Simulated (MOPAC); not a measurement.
Run report: C2H7AlBF, frequency calculation (part 1 of 3)

- system: C2H7AlBF
- method: AM1, closed shell, COSMO solvent water (MOPAC 23.2.5)

The geometry was optimised with AM1.

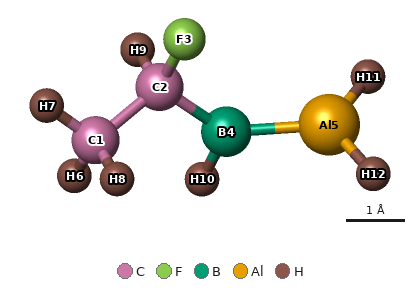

The structure (ball-and-stick view, seen at a tilt; atoms are numbered from 1 in the order of the input). Sticks mark near contacts. Bond lengths as drawn: Al–B 1.79 Å, Al–H 1.43 Å, B–C 1.56 Å, B–H 1.21 Å, C–C 1.52 Å, C–F 1.39 Å and C–H 1.12 to 1.13 Å.

## The input (c2h7albf.mop)
```
THERMO(100,1000,300) EPS=78.4 FORCE AM1 AUX(PRECISION=6) T=10M THREADS=1
AM1 frequencies

C 0.000000 1 0.000000 1 0.000000 1
C 1.522987 1 0.000000 1 0.000000 1
F 2.016099 1 1.298714 1 0.000000 1
B 2.119761 1 -0.887910 1 1.137976 1
Al 3.486334 1 -0.714919 1 2.279316 1
H -0.374190 1 -1.049305 1 -0.052996 1
H -0.381848 1 0.567686 1 -0.882246 1
H -0.392670 1 0.482285 1 0.926349 1
H 1.905479 1 -0.528268 1 -0.923471 1
H 1.554236 1 -1.949496 1 1.210634 1
H 4.785425 1 -1.201526 1 1.919346 1
H 3.254864 1 -0.234762 1 3.609940 1
```

Launched with:
```bash
mopac c2h7albf.mop
```

## Log
```
MOPAC v23.2.5
AM1 CALCULATION RESULTS

 *  AM1        - The AM1 Hamiltonian to be used
 *  EPS=78.4   - USE COSMO IMPLICIT SOLVATION MODEL
 *  FORCE      - FORCE CALCULATION SPECIFIED
 *  THREADS=1  - MULTI-THREADING NOT USED
 *  AUX        - OUTPUT AUXILIARY INFORMATION
 *  THERMO     - THERMODYNAMIC QUANTITIES TO BE CALCULATED
THERMO(100,1000,300) EPS=78.4 FORCE AM1 AUX(PRECISION=6) T=10M THREADS=1
 AM1 frequencies

   ATOM   CHEMICAL          X               Y               Z
  NUMBER   SYMBOL      (ANGSTROMS)     (ANGSTROMS)     (ANGSTROMS)

     1       C          0.00000000  *   0.00000000  *   0.00000000  *
     2       C          1.52298700  *   0.00000000  *   0.00000000  *
     3       F          2.01609900  *   1.29871400  *   0.00000000  *
     4       B          2.11976100  *  -0.88791000  *   1.13797600  *
     5      Al          3.48633400  *  -0.71491900  *   2.27931600  *
     6       H         -0.37419000  *  -1.04930500  *  -0.05299600  *
     7       H         -0.38184800  *   0.56768600  *  -0.88224600  *
     8       H         -0.39267000  *   0.48228500  *   0.92634900  *
     9       H          1.90547900  *  -0.52826800  *  -0.92347100  *
    10       H          1.55423600  *  -1.94949600  *   1.21063400  *
    11       H          4.78542500  *  -1.20152600  *   1.91934600  *
    12       H          3.25486400  *  -0.23476200  *   3.60994000  *

          CARTESIAN COORDINATES

    NO.       ATOM           X           Y           Z

     1         C          0.0000      0.0000      0.0000
     2         C          1.5230      0.0000      0.0000
     3         F          2.0161      1.2987      0.0000
     4         B          2.1198     -0.8879      1.1380
     5        Al          3.4863     -0.7149      2.2793
     6         H         -0.3742     -1.0493     -0.0530
     7         H         -0.3818      0.5677     -0.8822
     8         H         -0.3927      0.4823      0.9263
     9         H          1.9055     -0.5283     -0.9235
    10         H          1.5542     -1.9495      1.2106
    11         H          4.7854     -1.2015      1.9193
    12         H          3.2549     -0.2348      3.6099

           Empirical Formula: C2 H7 F B Al  =    12 atoms

      MOLECULAR POINT GROUP   :   C1

      RHF CALCULATION, NO. OF DOUBLY OCCUPIED LEVELS = 14

          HEAT OF FORMATION =     -32.259418 KCALS/MOLE

          CARTESIAN COORDINATE DERIVATIVES

   NUMBER  ATOM         X            Y            Z

     1       C     -0.201916     0.019720    -0.016764
     2       C      0.839893     0.084228    -0.586870
     3       F     -0.356139     0.086170     0.505763
     4       B     -0.358324    -0.057035     0.074107
     5      Al      0.026817     0.029904    -0.140372
     6       H      0.056806     0.082814     0.039529
     7       H      0.026302     0.029365    -0.056896
     8       H      0.023124    -0.019300    -0.028895
     9       H     -0.225709    -0.240919     0.087073
    10       H      0.122587     0.019000     0.043025
    11       H      0.011520    -0.008968     0.051073
    12       H      0.035040    -0.024978     0.029226

 DIPOLE           X         Y         Z       TOTAL
 POINT-CHG.    -0.510    -1.624     0.034     1.703
 HYBRID        -0.322    -0.098    -0.380     0.508
 SUM           -0.832    -1.722    -0.346     1.944

          GRADIENT NORM =   1.34328

                              **** WARNING ****

           GRADIENT IS VERY LARGE FOR A THERMO CALCULATION
           RESULTS ARE LIKELY TO BE INACCURATE IF THERE ARE
           ANY LOW-LYING VIBRATIONS (LESS THAN ABOUT 400CM-1)
           GRADIENT NORM SHOULD BE LESS THAN ABOUT 1.0 FOR THERMO
           TO GIVE ACCURATE RESULTS

          MOLECULAR WEIGHT =   87.87

          ROTATIONAL CONSTANTS IN CM(-1)

          A =    0.26008897   B =    0.06835690   C =    0.05831847

           PRINCIPAL MOMENTS OF INERTIA IN UNITS OF 10**(-40)*GRAM-CM**2

          A =      107.6276   B =      409.5088   C =      479.9980

          ORIENTATION OF MOLECULE IN FORCE CALCULATION

    NO.       ATOM         X         Y         Z

     1          C      -2.0942    0.0929   -0.9065
     2          C      -0.5712    0.0929   -0.9065
     3          F      -0.0781    1.3916   -0.9065
     4          B       0.0256   -0.7951    0.2314
     5         Al       1.3922   -0.6221    1.3728
     6          H      -2.4684   -0.9565   -0.9595
     7          H      -2.4760    0.6605   -1.7888
     8          H      -2.4868    0.5751    0.0198
     9          H      -0.1887   -0.4354   -1.8300
    10          H      -0.5399   -1.8566    0.3041
    11          H       2.6912   -1.1087    1.0128
    12          H       1.1607   -0.1419    2.7034

    FIRST DERIVATIVES WILL BE USED IN THE CALCULATION OF SECOND DERIVATIVES

          ESTIMATED TIME TO COMPLETE CALCULATION =        0.56 SECONDS

    FOR POINT-GROUP C1   THERE ARE   1 UNIQUE SYMMETRY FUNCTIONS.

 STEP:   1 TIME =     0.01 SECS, INTEGRAL =      0.01 TIME LEFT:    599.98
 STEP:   2 TIME =     0.02 SECS, INTEGRAL =      0.02 TIME LEFT:    599.97
 STEP:   3 TIME =     0.02 SECS, INTEGRAL =      0.04 TIME LEFT:    599.95
 STEP:   4 TIME =     0.02 SECS, INTEGRAL =      0.05 TIME LEFT:    599.94
 STEP:   5 TIME =     0.02 SECS, INTEGRAL =      0.07 TIME LEFT:    599.92
 STEP:   6 TIME =     0.02 SECS, INTEGRAL =      0.09 TIME LEFT:    599.91
 STEP:   7 TIME =     0.01 SECS, INTEGRAL =      0.09 TIME LEFT:    599.90
 STEP:   8 TIME =     0.02 SECS, INTEGRAL =      0.11 TIME LEFT:    599.88
 STEP:   9 TIME =     0.02 SECS, INTEGRAL =      0.12 TIME LEFT:    599.87
 STEP:  10 TIME =     0.02 SECS, INTEGRAL =      0.14 TIME LEFT:    599.85
 STEP:  11 TIME =     0.02 SECS, INTEGRAL =      0.16 TIME LEFT:    599.84
 STEP:  12 TIME =     0.02 SECS, INTEGRAL =      0.17 TIME LEFT:    599.82
 STEP:  13 TIME =     0.02 SECS, INTEGRAL =      0.19 TIME LEFT:    599.80
 STEP:  14 TIME =     0.01 SECS, INTEGRAL =      0.20 TIME LEFT:    599.80
 STEP:  15 TIME =     0.02 SECS, INTEGRAL =      0.21 TIME LEFT:    599.78
 STEP:  16 TIME =     0.02 SECS, INTEGRAL =      0.23 TIME LEFT:    599.77
 STEP:  17 TIME =     0.01 SECS, INTEGRAL =      0.23 TIME LEFT:    599.76
 STEP:  18 TIME =     0.01 SECS, INTEGRAL =      0.24 TIME LEFT:    599.75
 STEP:  19 TIME =     0.02 SECS, INTEGRAL =      0.26 TIME LEFT:    599.73
 STEP:  20 TIME =     0.02 SECS, INTEGRAL =      0.27 TIME LEFT:    599.72
 STEP:  21 TIME =     0.01 SECS, INTEGRAL =      0.28 TIME LEFT:    599.71
 STEP:  22 TIME =     0.02 SECS, INTEGRAL =      0.30 TIME LEFT:    599.70
 STEP:  23 TIME =     0.02 SECS, INTEGRAL =      0.31 TIME LEFT:    599.68
 STEP:  24 TIME =     0.01 SECS, INTEGRAL =      0.32 TIME LEFT:    599.67
 STEP:  25 TIME =     0.02 SECS, INTEGRAL =      0.34 TIME LEFT:    599.66
 STEP:  26 TIME =     0.02 SECS, INTEGRAL =      0.35 TIME LEFT:    599.64
 STEP:  27 TIME =     0.02 SECS, INTEGRAL =      0.37 TIME LEFT:    599.62
 STEP:  28 TIME =     0.01 SECS, INTEGRAL =      0.38 TIME LEFT:    599.62
 STEP:  29 TIME =     0.02 SECS, INTEGRAL =      0.39 TIME LEFT:    599.60
 STEP:  30 TIME =     0.02 SECS, INTEGRAL =      0.41 TIME LEFT:    599.59
 STEP:  31 TIME =     0.02 SECS, INTEGRAL =      0.42 TIME LEFT:    599.57
 STEP:  32 TIME =     0.02 SECS, INTEGRAL =      0.44 TIME LEFT:    599.55
 STEP:  33 TIME =     0.01 SECS, INTEGRAL =      0.45 TIME LEFT:    599.55
 STEP:  34 TIME =     0.02 SECS, INTEGRAL =      0.46 TIME LEFT:    599.53
 STEP:  35 TIME =     0.02 SECS, INTEGRAL =      0.48 TIME LEFT:    599.52
 STEP:  36 TIME =     0.01 SECS, INTEGRAL =      0.48 TIME LEFT:    599.51

(To convert to Hartree/Bohr^2, multiply by (10^(-21) x N x a0^2)/(4.184 x 627.51) =  0.0642)

           FORCE MATRIX IN MILLIDYNES/ANGSTROM

                  C  1       C  2       F  3       B  4      Al  5       H  6
 ------------------------------------------------------------------------------
     C    1  14.354821
     C    2   3.995810  16.236462
     F    3   1.348852   7.605062   9.664375
     B    4   0.630072   5.384726   0.712303  11.249650
    Al    5   0.044269   0.267155   0.029958   3.255627   6.046253
     H    6   4.613683   0.597570   0.094920   0.025241   0.002760   5.457544
     H    7   4.573227   0.667509   0.007395   0.038702   0.009400   0.547523
     H    8   4.593830   0.627013   0.017051   0.017415   0.004141   0.547584
     H    9   0.609791   4.157217   0.927267   0.416136   0.043105   0.013245
     H   10   0.021132   0.440937   0.106966   5.153203   0.331043   0.012306
     H   11   0.002258   0.055971   0.005114   0.189921   2.127189   0.000635
     H   12   0.015435   0.054855   0.001936   0.191883   2.127788   0.001035

                  H  7       H  8       H  9       H 10       H 11       H 12
 ------------------------------------------------------------------------------
     H    7   5.426547
     H    8   0.556633   5.443142
     H    9   0.008019   0.054873   5.084596
     H   10   0.001419   0.004338   0.014037   5.609253
     H   11   0.000927   0.001119   0.012821   0.054007   2.215525
     H   12   0.003625   0.000985   0.005887   0.054484   0.159801   2.217402

          HEAT OF FORMATION =     -32.259418 KCALS/MOLE

          ZERO POINT ENERGY      54.402 KCAL/MOL

           NORMAL COORDINATE ANALYSIS (Total motion = 1 Angstrom)

   Root No.       1         2         3         4         5         6         7         8

                 1 A       2 A       3 A       4 A       5 A       6 A       7 A       8 A

                  56.4     105.0     139.9     217.8     317.0     382.5     435.0     506.9

           1    0.0019   -0.0009   -0.0014    0.0102   -0.0333   -0.0173   -0.0254   -0.0428
           2    0.0105    0.0269    0.0044   -0.0134    0.0425    0.0215   -0.0274   -0.0311
           3    0.0579   -0.0219   -0.0071    0.0230   -0.0356   -0.0134    0.0020   -0.0077
           4    0.0024   -0.0024   -0.0018    0.0114   -0.0322   -0.0148   -0.0249   -0.0420
           5   -0.0024   -0.0332    0.0021    0.0032   -0.0145   -0.0164    0.0004    0.0466
           6   -0.0188    0.0158    0.0038   -0.0188    0.0111   -0.0236   -0.0470    0.0607
           7    0.0144    0.0532   -0.0021   -0.0027   -0.0183   -0.0081    0.0414    0.0544
           8   -0.0069   -0.0532    0.0021    0.0088   -0.0195   -0.0186   -0.0272    0.0086
           9   -0.0161    0.0895    0.0138    0.0155    0.0050    0.0140    0.0360   -0.0161
          10    0.0350   -0.0452    0.0038    0.0130    0.0362    0.0292    0.0043    0.0080
          11   -0.0268   -0.0836   -0.0074   -0.0092   -0.0033    0.0070    0.0793   -0.0023
          12   -0.0545   -0.0005   -0.0069   -0.0289   -0.0134   -0.0243   -0.0091   -0.0102
          13   -0.0245   -0.0167    0.0003   -0.0093    0.0337    0.0018    0.0007   -0.0009
          14    0.0103    0.0609   -0.0016    0.0002   -0.0046    0.0108    0.0099   -0.0020
          15    0.0111   -0.0504   -0.0031   -0.0069    0.0103    0.0258   -0.0096   -0.0010
          16   -0.0103   -0.0399   -0.0063    0.0203   -0.0803   -0.0528    0.0126    0.0627
          17    0.0147    0.0434   -0.0071   -0.0195    0.0621    0.0354   -0.0439   -0.0715
          18    0.0613   -0.0727    0.2562    0.0720   -0.0677   -0.0158    0.0234   -0.0397
          19   -0.0369    0.0431    0.0069   -0.0228    0.0291   -0.0001   -0.0847   -0.0375
          20    0.0266    0.0769   -0.2181   -0.0497    0.0769    0.0395   -0.0500   -0.0757
          21    0.0850   -0.0089   -0.1537    0.0144   -0.0421   -0.0101    0.0149   -0.0384
          22    0.0527   -0.0059   -0.0051    0.0330   -0.0475    0.0022   -0.0077   -0.1620
          23    0.0010    0.0054    0.2433    0.0151    0.0486    0.0340   -0.0421   -0.0795
          24    0.0846   -0.0129   -0.1331    0.0180   -0.0453   -0.0117    0.0172   -0.0365
          25   -0.0472   -0.0014    0.0034   -0.0034   -0.0340   -0.0367   -0.0490   -0.0473
          26    0.0158   -0.0076    0.0053    0.0357   -0.0261    0.0116    0.0294   -0.0091
          27   -0.0491    0.0021    0.0036   -0.0411    0.0142   -0.0465   -0.0689    0.0779
          28    0.0971   -0.0536    0.0248   -0.0371    0.0441    0.1406   -0.0038    0.1031
          29   -0.0652   -0.0738   -0.0201    0.0211   -0.0061   -0.0588    0.0890   -0.0623
          30   -0.1296   -0.0196   -0.0292    0.0212    0.0264   -0.0915    0.1393   -0.1479
          31    0.0309    0.0141    0.0151   -0.0466    0.0930   -0.1021   -0.0192   -0.0107
          32    0.1320    0.1579    0.0498   -0.2376    0.0146   -0.1610   -0.0778   -0.0422
          33    0.0480   -0.0724   -0.0193    0.1817    0.2102   -0.1341    0.0429    0.0173
          34   -0.1281    0.0099   -0.0125   -0.0414   -0.1697    0.2240   -0.0952    0.0155
          35   -0.0784    0.1438   -0.0489    0.2829    0.0204    0.0241   -0.1837    0.0714
          36    0.0251   -0.0755    0.0117   -0.1129   -0.0307    0.0554    0.0444   -0.0246

   Root No.       9        10        11        12        13        14        15        16

                 9 A      10 A      11 A      12 A      13 A      14 A      15 A      16 A

                 567.7     686.5     770.1     807.0     952.1     979.6    1031.0    1117.8

           1   -0.0221    0.0154    0.0086   -0.0094   -0.0105    0.0180    0.0401   -0.0301
           2   -0.0065    0.0026    0.0001    0.0010    0.0124   -0.0007    0.0717    0.0117
           3   -0.0049    0.0043    0.0023    0.0059   -0.0127    0.0337   -0.0011   -0.0383
           4   -0.0144    0.0050    0.0016   -0.0025   -0.0012    0.0116   -0.0091    0.0324
           5    0.0084   -0.0162   -0.0043    0.0044    0.0005   -0.0104    0.0084   -0.0193
           6   -0.0435    0.0273    0.0049    0.0312   -0.0170   -0.0087   -0.0013    0.0209
           7    0.0124   -0.0076   -0.0029    0.0026    0.0084   -0.0049   -0.0257    0.0012
           8   -0.0020   -0.0171   -0.0066    0.0069    0.0275   -0.0031   -0.0374    0.0055
           9    0.0086    0.0068    0.0028   -0.0060   -0.0078   -0.0025    0.0035   -0.0047
          10   -0.0113    0.0616    0.0015    0.0741   -0.0212   -0.0169   -0.0014    0.0569
          11    0.0170    0.0698    0.0318   -0.0389   -0.0408    0.0119    0.0041   -0.0118
          12   -0.0155    0.0188    0.0065   -0.0518    0.0212    0.0233   -0.0101    0.0721
          13    0.0122   -0.0316   -0.0262   -0.0201    0.0003    0.0017    0.0008   -0.0123
          14   -0.0264   -0.0193   -0.0074    0.0042   -0.0051   -0.0016    0.0004   -0.0002
          15    0.0274   -0.0192   -0.0238    0.0025    0.0009   -0.0033    0.0017   -0.0127
          16   -0.0007   -0.0186   -0.0059    0.0103    0.0545    0.0343    0.4117    0.0118
          17   -0.0160    0.0172    0.0060   -0.0047   -0.0155   -0.0024   -0.0803   -0.0081
          18    0.0130   -0.0111    0.0008   -0.0349    0.0127   -0.0699    0.0050    0.0321
          19   -0.0693    0.0663    0.0204    0.0651   -0.1007    0.2163   -0.1551   -0.2074
          20   -0.0213    0.0238    0.0104   -0.0076   -0.0154   -0.0061   -0.0830   -0.0202
          21    0.0075   -0.0064    0.0034   -0.0358    0.0134   -0.0688   -0.0051    0.0314
          22   -0.0001    0.0050    0.0172   -0.1027    0.0092   -0.1860   -0.1097    0.0870
          23   -0.0152    0.0175    0.0069   -0.0055   -0.0185    0.0029   -0.0827   -0.0172
          24    0.0089   -0.0075    0.0034   -0.0353    0.0124   -0.0680    0.0081    0.0304
          25   -0.0444    0.0345    0.0321   -0.0642   -0.0276   -0.2129   -0.0265   -0.1558
          26    0.0443   -0.0617   -0.0325    0.0259    0.0918    0.1227   -0.0716    0.1390
          27   -0.0720    0.0627    0.0325   -0.0126   -0.0742   -0.1762    0.0301   -0.1423
          28   -0.0859    0.1569    0.1224   -0.1733    0.2978    0.0307   -0.0164   -0.0735
          29    0.0577    0.0130   -0.0327    0.1158   -0.1895   -0.0182    0.0120    0.0437
          30   -0.0015    0.0471    0.0192    0.2826    0.3327   -0.0447   -0.0127   -0.1154
          31    0.0975   -0.0405    0.1164   -0.0167    0.0003    0.0083   -0.0002   -0.0055
          32    0.2638    0.0865    0.0999    0.0287    0.0163    0.0046   -0.0004    0.0003
          33   -0.0598   -0.1731    0.3166   -0.0427   -0.0316    0.0206   -0.0022    0.0300
          34    0.0993   -0.1188    0.3161    0.1187   -0.0342   -0.0161    0.0050    0.0136
          35    0.2257    0.1547   -0.0280   -0.0449    0.0324    0.0023   -0.0000   -0.0173
          36   -0.0487   -0.1028    0.0531    0.0393   -0.0160   -0.0058    0.0021   -0.0055

   Root No.      17        18        19        20        21        22        23        24

                17 A      18 A      19 A      20 A      21 A      22 A      23 A      24 A

                1172.1    1284.4    1378.7    1385.7    1406.8    1424.8    1544.5    1956.6
```

Cost: the MOPAC run behind this (12 atoms in its input) needed 0.54 s on one thread of Arm Neoverse N1. The host was shared, so the time is rough.
